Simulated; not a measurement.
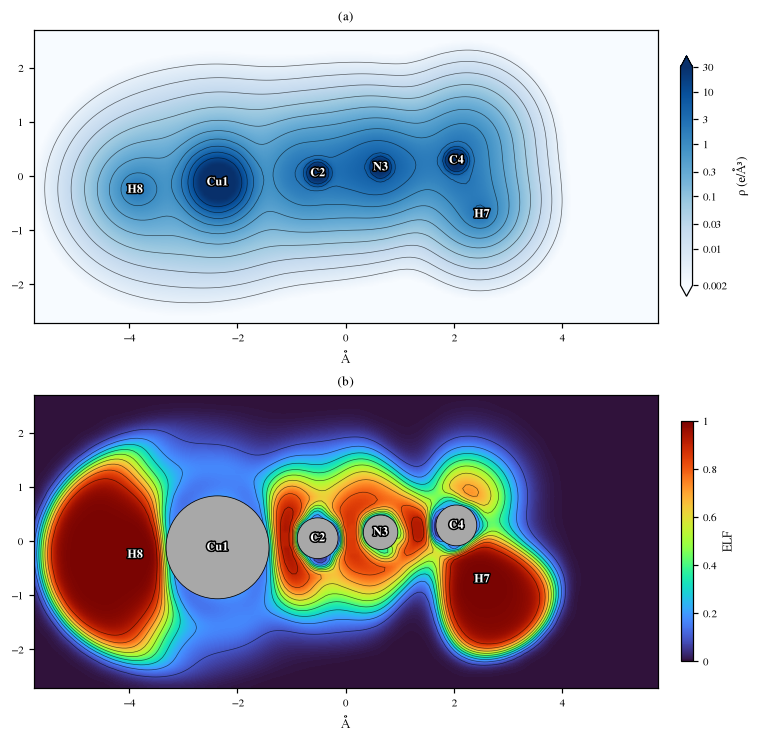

*C$_{2}$H$_{4}$CuN (Cu(CNMe)H). (a) electron density; (b) ELF on the plane of atoms N3, C4 and H7. Grey discs cover the atomic cores in the ELF map.*

Geometry: PBE0-D4/def2-SVP.

Method: RKS PBE0-D4/def2-TZVP.

```yaml
atoms:
  - { symbol: Cu, position_ang: [-0.0094, 0.0135, -2.7736] }
  - { symbol: C, position_ang: [-0.0055, 0.0056, -0.9164] }
  - { symbol: N, position_ang: [0.0028, -0.0045, 0.2499] }
  - { symbol: C, position_ang: [0.0051, -0.0075, 1.6552] }
  - { symbol: H, position_ang: [0.2894, 0.9856, 2.0324] }
  - { symbol: H, position_ang: [0.7245, -0.7508, 2.0285] }
  - { symbol: H, position_ang: [-0.9969, -0.2597, 2.0319] }
  - { symbol: H, position_ang: [-0.0099, 0.0179, -4.3079] }
```

Q: Read the bonding off the picture.

A: The plane passes through Cu, C, N and H nuclei.
C–N (1.17 Å): ρ is about 3.5 e/Å³ halfway; the ELF peaks at about 0.85 between the atoms: a multiple bond.
C–Cu (1.86 Å): ρ is about 0.82 e/Å³ halfway; the ELF peaks at about 0.90 in the valence shell of C, 0.5 Å from its nucleus, and is about 0.25 at the midpoint.
C–H (1.10 Å): ρ is about 2 e/Å³ halfway; the ELF climbs to about 1 towards the hydrogen, as it does in any bond to H; a covalent bond by its length.
Cu–H (1.53 Å): ρ at the midpoint is about 1.2 e/Å³; the ELF climbs to about 1 towards the hydrogen.

Time and hardware: the PBE0-D4/def2-TZVP single point behind this (8 atoms in its input) took 2 s of wall time on 4 threads of Arm Neoverse V1. Launch command: `dft run in.yaml --threads 4 --pin off --events-out ev --progress --plain --max-ram 3916MiB`. The host was shared, so the time is rough. The program was a development build.
